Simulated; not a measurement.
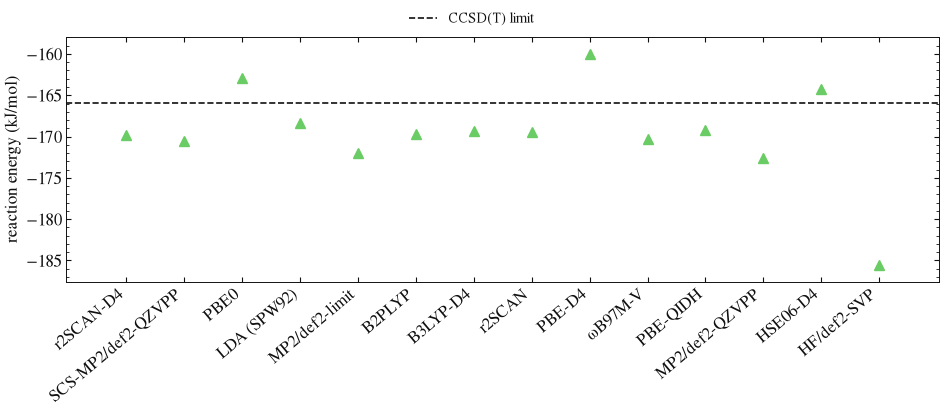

Electronic reaction energy of B₂NH₄F (NBBF) + SiNH₅ (N[SiH3]) → BSiNH₅F (FBN[SiH3]) + BNH₄ (BN) (SMILES in brackets) at several levels (functionals in def2-TZVPP unless a basis is named), isolated molecules at PBE0-D4 triple-zeta geometries, minima by their frequencies, no zero-point or thermal terms. The line is frozen-core CCSD(T) at the basis limit (MP2 extrapolated from triple and quadruple zeta, plus CCSD(T) less MP2 in a smaller set). B2PLYP and PBE-QIDH hold a correlation term that converges slowly with the basis, so part of the distance to the limit is basis error. No dispersion term is added to PBE0, B2PLYP, r2SCAN and PBE-QIDH. The distance of SCS-MP2/def2-QZVPP, MP2/def2-QZVPP and HF/def2-SVP to the limit includes basis error.

> Which level comes closest to the line (CCSD(T) limit), and which misses most?

Closest HSE06-D4 (−164.2 kJ/mol), against −165.9 kJ/mol; farthest HF/def2-SVP (−185.5 kJ/mol).

> What do zero-point energy and temperature add?

Zero-point change 1.0 kJ/mol; at 298.15 K and 1 bar the CCSD(T) limit plus thermal terms gives an enthalpy of reaction of −166.3 and a free energy of −158.9 kJ/mol (harmonic PBE0-D4 modes, ideal gas).

Note: one conformer of each flexible molecule.
